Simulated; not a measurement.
**Single-point calculation of Hf₃₀Ca₂O₆₄ (part 1 of 3)**

- system: Hf₃₀Ca₂O₆₄ (defect cell, 96 atoms in the cell)
- method: DFT, r2SCAN, PAW, plane waves

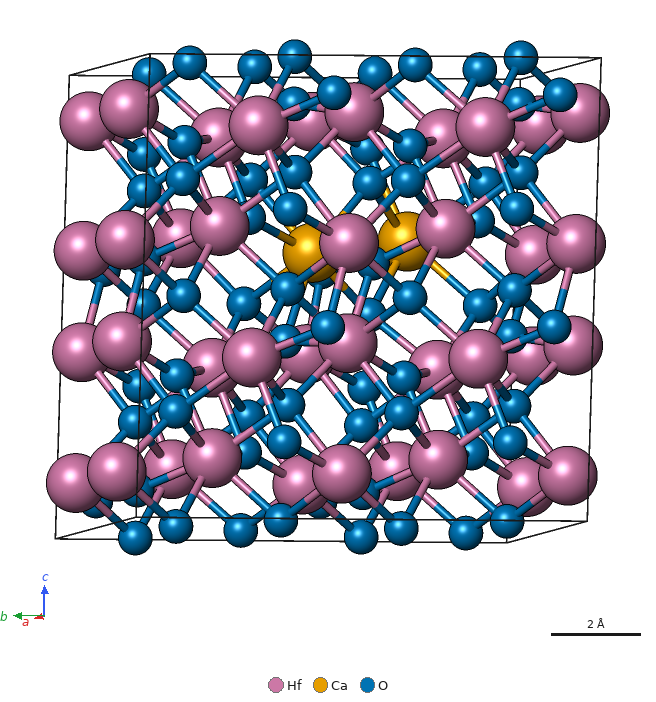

Figure 1. The input geometry (ball-and-stick view of the cell of the calculation, seen at an oblique angle).

Summary

```tsv
quantity	value
outcome	converged
electrons treated	1184
free energy	−512207.7004 eV
Fermi energy	13.351 eV
net moment of the cell	2.00 μB
largest force (length of the vector)	0.660 eV/Å
hardware	1 × NVIDIA H100 80GB HBM3, 11 threads of AMD EPYC, 170 GiB of memory available, shared host
wall time	21 s (CPU time 62 s)
peak memory	3.4 GiB
```

Notes

Warnings of the run: the state was not tested for a lower one. Spin–orbit coupling is left out, which matters for Hf. The k-point mesh is coarse for a cell of this size, so the results may not be converged.

Input
```yaml
crystal:
  lattice:
    - [10.192033, 0.000000, -0.028122]
    - [0.000000, 10.353053, 0.000000]
    - [-1.730651, 0.000000, 10.398275]
  atoms:
    - { symbol: Hf, position: [0.137510, 0.021679, 0.104415] }
    - { symbol: Hf, position: [0.139063, 0.018491, 0.604560] }
    - { symbol: Hf, position: [0.140079, 0.522034, 0.104510] }
    - { symbol: Hf, position: [0.140516, 0.521505, 0.602254] }
    - { symbol: Hf, position: [0.640602, 0.022218, 0.103534] }
    - { symbol: Hf, position: [0.639186, 0.020785, 0.604548] }
    - { symbol: Hf, position: [0.639822, 0.520387, 0.104529] }
    - { symbol: Hf, position: [0.360275, 0.270595, 0.147282] }
    - { symbol: Hf, position: [0.357508, 0.270035, 0.645307] }
    - { symbol: Hf, position: [0.359962, 0.771266, 0.146284] }
    - { symbol: Hf, position: [0.360868, 0.770113, 0.647168] }
    - { symbol: Hf, position: [0.860136, 0.272255, 0.145942] }
    - { symbol: Hf, position: [0.860125, 0.771441, 0.145798] }
    - { symbol: Hf, position: [0.857200, 0.767131, 0.643953] }
    - { symbol: Hf, position: [0.360133, 0.478756, 0.396691] }
    - { symbol: Hf, position: [0.360645, 0.479457, 0.895280] }
    - { symbol: Hf, position: [0.358291, 0.979347, 0.395980] }
    - { symbol: Hf, position: [0.361977, 0.978672, 0.897865] }
    - { symbol: Hf, position: [0.859123, 0.480326, 0.396718] }
    - { symbol: Hf, position: [0.858423, 0.482338, 0.897746] }
    - { symbol: Hf, position: [0.857913, 0.978646, 0.396164] }
    - { symbol: Hf, position: [0.859742, 0.977479, 0.894510] }
    - { symbol: Hf, position: [0.136479, 0.228214, 0.354796] }
    - { symbol: Hf, position: [0.142445, 0.226749, 0.855084] }
    - { symbol: Hf, position: [0.138472, 0.729529, 0.353204] }
    - { symbol: Hf, position: [0.139199, 0.730129, 0.854113] }
    - { symbol: Hf, position: [0.642014, 0.228554, 0.354932] }
    - { symbol: Hf, position: [0.643269, 0.230215, 0.853991] }
    - { symbol: Hf, position: [0.640927, 0.727694, 0.354705] }
    - { symbol: Hf, position: [0.639891, 0.728790, 0.851550] }
    - { symbol: Ca, position: [0.644735, 0.512275, 0.604788], spin: 0.143 }
    - { symbol: Ca, position: [0.861962, 0.264268, 0.641440], spin: 0.143 }
    - { symbol: O, position: [0.035194, 0.169601, 0.169330] }
    - { symbol: O, position: [0.052874, 0.167393, 0.674364], spin: 0.143 }
    - { symbol: O, position: [0.035322, 0.670884, 0.166842] }
    - { symbol: O, position: [0.038283, 0.672268, 0.668750] }
    - { symbol: O, position: [0.533453, 0.165991, 0.170575] }
    - { symbol: O, position: [0.532926, 0.168234, 0.671204] }
    - { symbol: O, position: [0.533936, 0.669162, 0.167703] }
    - { symbol: O, position: [0.532908, 0.675776, 0.673793], spin: 0.143 }
    - { symbol: O, position: [0.464783, 0.416830, 0.079413] }
    - { symbol: O, position: [0.452319, 0.412741, 0.574229], spin: 0.143 }
    - { symbol: O, position: [0.466791, 0.916868, 0.081127] }
    - { symbol: O, position: [0.463273, 0.918231, 0.579418] }
    - { symbol: O, position: [0.964985, 0.422006, 0.084172] }
    - { symbol: O, position: [0.965987, 0.434276, 0.579648], spin: 0.143 }
    - { symbol: O, position: [0.964258, 0.919085, 0.080802] }
    - { symbol: O, position: [0.963216, 0.917756, 0.579920] }
    - { symbol: O, position: [0.464980, 0.333157, 0.327965] }
    - { symbol: O, position: [0.466809, 0.334762, 0.828654] }
    - { symbol: O, position: [0.465954, 0.835968, 0.328552] }
    - { symbol: O, position: [0.465230, 0.834703, 0.831917] }
    - { symbol: O, position: [0.963767, 0.330930, 0.330016] }
    - { symbol: O, position: [0.975903, 0.338536, 0.847061], spin: 0.143 }
    - { symbol: O, position: [0.963538, 0.829913, 0.329378] }
    - { symbol: O, position: [0.967328, 0.834275, 0.829328] }
    - { symbol: O, position: [0.033275, 0.080297, 0.419897] }
    - { symbol: O, position: [0.034049, 0.082487, 0.920557] }
    - { symbol: O, position: [0.038879, 0.581137, 0.414818] }
    - { symbol: O, position: [0.037487, 0.583052, 0.920846] }
    - { symbol: O, position: [0.525612, 0.088624, 0.422792] }
    - { symbol: O, position: [0.533837, 0.084086, 0.923623] }
    - { symbol: O, position: [0.526357, 0.587698, 0.407813], spin: 0.143 }
    - { symbol: O, position: [0.534134, 0.582728, 0.920214] }
    - { symbol: O, position: [0.223284, 0.379244, 0.240596] }
    - { symbol: O, position: [0.224631, 0.379800, 0.741945] }
    - { symbol: O, position: [0.222961, 0.880168, 0.239650] }
    - { symbol: O, position: [0.223637, 0.879371, 0.741596] }
    - { symbol: O, position: [0.722672, 0.378558, 0.237004] }
    - { symbol: O, position: [0.734049, 0.373987, 0.760578], spin: 0.143 }
    - { symbol: O, position: [0.723080, 0.879927, 0.240085] }
    - { symbol: O, position: [0.722502, 0.875735, 0.738797] }
    - { symbol: O, position: [0.275727, 0.128767, 0.011458] }
    - { symbol: O, position: [0.274154, 0.127930, 0.509593] }
    - { symbol: O, position: [0.277784, 0.629705, 0.009732] }
    - { symbol: O, position: [0.277498, 0.630135, 0.508450] }
    - { symbol: O, position: [0.777237, 0.130124, 0.009742] }
    - { symbol: O, position: [0.765898, 0.115912, 0.499838], spin: 0.143 }
    - { symbol: O, position: [0.774604, 0.629672, 0.010957] }
    - { symbol: O, position: [0.784917, 0.636016, 0.500213], spin: 0.143 }
    - { symbol: O, position: [0.274569, 0.121364, 0.259967] }
    - { symbol: O, position: [0.284647, 0.119199, 0.764035] }
    - { symbol: O, position: [0.274647, 0.622259, 0.257946] }
    - { symbol: O, position: [0.277258, 0.621733, 0.760727] }
    - { symbol: O, position: [0.777465, 0.121295, 0.256810] }
    - { symbol: O, position: [0.767896, 0.110851, 0.762966], spin: 0.143 }
    - { symbol: O, position: [0.774817, 0.620756, 0.255962] }
    - { symbol: O, position: [0.786417, 0.628733, 0.767654], spin: 0.143 }
    - { symbol: O, position: [0.214971, 0.369486, 0.489160] }
    - { symbol: O, position: [0.225343, 0.371649, 0.991570] }
    - { symbol: O, position: [0.223203, 0.869891, 0.489312] }
    - { symbol: O, position: [0.224048, 0.871373, 0.991619] }
    - { symbol: O, position: [0.725994, 0.367583, 0.475740], spin: 0.143 }
    - { symbol: O, position: [0.723039, 0.371725, 0.996224] }
    - { symbol: O, position: [0.719350, 0.869528, 0.490833] }
    - { symbol: O, position: [0.723795, 0.871877, 0.990004] }
  symmetry: { detect: false }
kpoints:
  mp_grid: { grid: [1, 1, 1], shift: [0.25, 0.25, 0.25] }
hamiltonian:
  xc: r2scan
magnetization:
  spin_polarized: true
scf:
  occupations: { method: fermi_dirac, width: 0.01 }
output:
  forces: true
  eigenvalues: true
  populations: true
  eigenstates: { kpoints: [[0.25, 0.25, 0.25]], e_range: [-6.0, 6.0], localisation: true }
  write_density: true
  write_potential: true
  elf: true
  volumetric_format: npy
```

Launch command:
```bash
dft run in.yaml --threads 11 --pin off --max-ram 161500MiB --runs-dir r --events-out ev --progress --plain --backend cuda --devices 0, --max-vram 75GiB
```

Output
```
Pseudopotentials: kind: paw
Functional definition: r2SCAN
  parameter k0 = 0.174
  parameter k1 = 0.065
  parameter a1 = 4.9479
  exchange = r2scan_x(k0 = k0, k1 = k1, a1 = a1)
  correlation = r2scan_c
Crystal: 96 atoms, lattice volume = 1096.708 Å³
Basis set: ecut = 500 eV, 27823 PW (Γ), exchange–correlation on 300×320×320 points (64 copies of the dense FFT grid, shifted against one another)
Bands: 712, of which v1, the nominal top of the filled ones, is band 592 counted from 1 (591 counted from 0)
Symmetry: 1 space group operations
k-points: 1
Non-local potential: Hf, projectors of the file, l = 0: 3, l = 1: 2, l = 2: 2, l = 3: 3
Non-local potential: Ca, projectors of the file, l = 0: 3, l = 1: 2, l = 2: 2
Non-local potential: O, projectors of the file, l = 0: 2, l = 1: 2, l = 2: 1
PAW form: soft (Blöchl's): semilocal exchange-correlation on the pseudo side does not see the compensation charge
PAW frozen core: Hf, regenerated for the run's functional (the file was generated under x = pbe(κ = 0.804, μ = 0.2195149727645171), c = pbe(β = 0.06672455060314922))
PAW frozen core: Ca, regenerated for the run's functional (the file was generated under x = pbe(κ = 0.804, μ = 0.2195149727645171), c = pbe(β = 0.06672455060314922))
PAW frozen core: O, regenerated for the run's functional (the file was generated under x = pbe(κ = 0.804, μ = 0.2195149727645171), c = pbe(β = 0.06672455060314922))
PAW one-centre angular grid: Hf, 974 points (default); XC on 160 Gauss nodes
PAW one-centre angular grid: Ca, 302 points (default); XC on 160 Gauss nodes
PAW one-centre angular grid: O, 302 points (default); XC on 160 Gauss nodes
Initial density: superposition of atomic densities (chi_scale 0.1, normalization cell, long waves kept (reshape's long-wave potential 0.19 eV rms))
Starting moments: Σ|m| = 2.002 μB on 14 of 96 sites
Initial wavefunctions: pseudopotential atomic-orbital guess
Functional: x = r2scan, c = r2scan; τ floored in thin density (d = 2e-4 eV/Å³)
```
